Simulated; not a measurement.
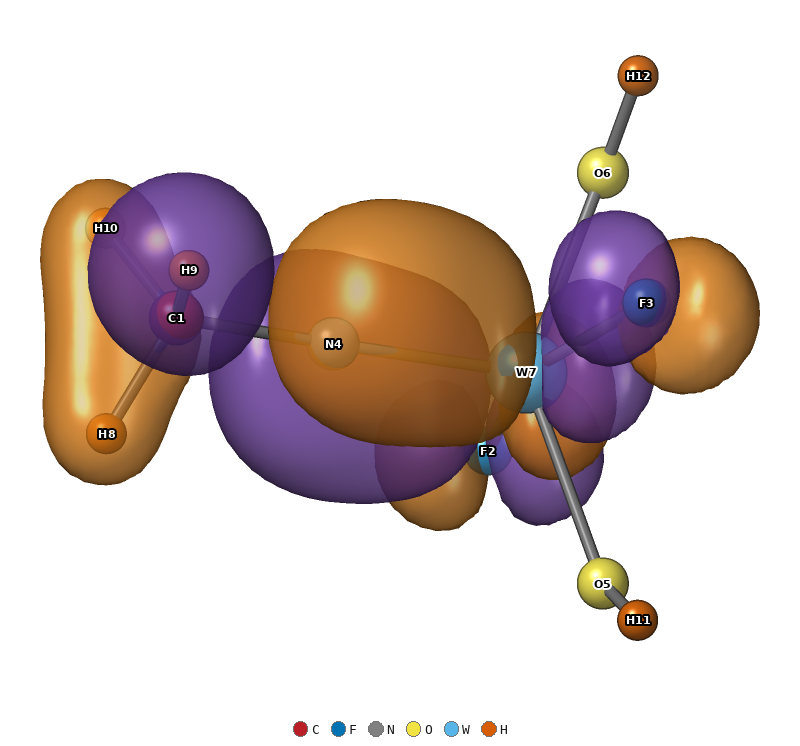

CH5F2NO2W (SMILES C[N]=[W]([OH])([OH])([F])[F]). The HOMO−1 at ±0.1 Å⁻³ᐟ² (orange and purple are the two phases), seen at a tilt.

Geometry: PBE0-D4/def2-SVP; core potentials replace the inner electrons of W.

Computed with isolated molecule in a Gaussian basis; Kohn-Sham density functional theory, functional PBE0.

```json
{"atom": "C", "x (Å)": "0.5293", "y (Å)": "-0.4176", "z (Å)": "2.0570"}
{"atom": "F", "x (Å)": "-2.0886", "y (Å)": "1.0038", "z (Å)": "-0.6583"}
{"atom": "F", "x (Å)": "1.3504", "y (Å)": "0.0187", "z (Å)": "-1.6781"}
{"atom": "N", "x (Å)": "0.1209", "y (Å)": "-0.0283", "z (Å)": "0.7622"}
{"atom": "O", "x (Å)": "-0.9307", "y (Å)": "-1.0965", "z (Å)": "-1.7732"}
{"atom": "O", "x (Å)": "0.2092", "y (Å)": "2.2229", "z (Å)": "-1.1355"}
{"atom": "W", "x (Å)": "-0.3155", "y (Å)": "0.4282", "z (Å)": "-0.8330"}
{"atom": "H", "x (Å)": "-0.0994", "y (Å)": "-1.2406", "z (Å)": "2.4359"}
{"atom": "H", "x (Å)": "1.5769", "y (Å)": "-0.7639", "z (Å)": "2.0378"}
{"atom": "H", "x (Å)": "0.4584", "y (Å)": "0.4279", "z (Å)": "2.7616"}
{"atom": "H", "x (Å)": "-0.4114", "y (Å)": "-1.8357", "z (Å)": "-2.1046"}
{"atom": "H", "x (Å)": "1.1001", "y (Å)": "2.5643", "z (Å)": "-1.2617"}
```

Where does this orbital lie, and at what energy?

Answer. By Hirshfeld shares it lies mainly on N4 (about 40 %), W7 (about 20 %), F3 (about 10 %), C1 (about 10 %), F2 (about 10 %) and H9 (about 5 %). Its energy is −8.55 eV.

Timing: the run behind this (12 atoms in its input) took 12 s of wall time on 2 threads of Arm Neoverse V2. Command: `dft run input.yaml --threads 2 --pin off --max-ram 6090MiB --events-out events.jsonl --progress --plain --runs-dir runs`. The host was shared with other jobs. The program was a development build.
